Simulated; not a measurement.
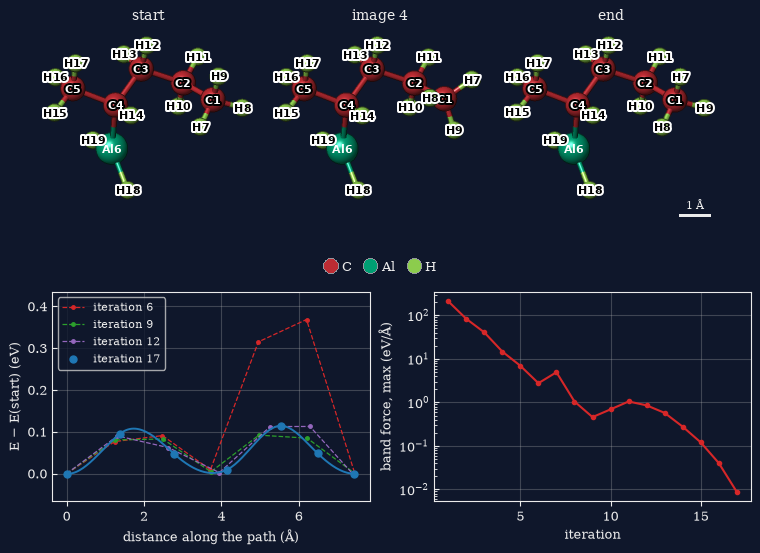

NEB run on C5H13Al. Images are numbered from 0 (start) to 6 (end). The plot follows the band through its iterations. Style: ball-and-stick. Shown from a free direction.

Theory: RKS CAM-B3LYP/STO-3G. Set-up: 5 movable images; climbing image; force threshold 0.03 eV/Å; iteration limit 54; starting path through a guess of the saddle point.

> Judge this run.

The run is converged, with reservations. The band converged in 17 iterations. The largest component of the band force went from 210 to 0.0088 eV/Å. The climbing image converged on the top of the path. Its vibrational analysis gives one imaginary mode (223i cm⁻¹), as a transition state must have. The first iteration put the highest image at 64.778 eV. The barrier is about 0.114 eV in both directions, with image 4 at the top; the ends have the same energy. The profile has 2 maxima (images 1, 4) with a dip at image 3 (+0.010 eV), so the process runs in steps.

Limits of the set-up: STO-3G is a minimal basis, so the numbers are rough.

Wall times: CAM-B3LYP/STO-3G vibrational analysis, 7.4 min; CAM-B3LYP/STO-3G path search (19 atoms), 7.8 min. They ran on one thread of Arm Neoverse V1. Each time covers all that its run computed. The hosts were shared with other jobs. The program was a development build.
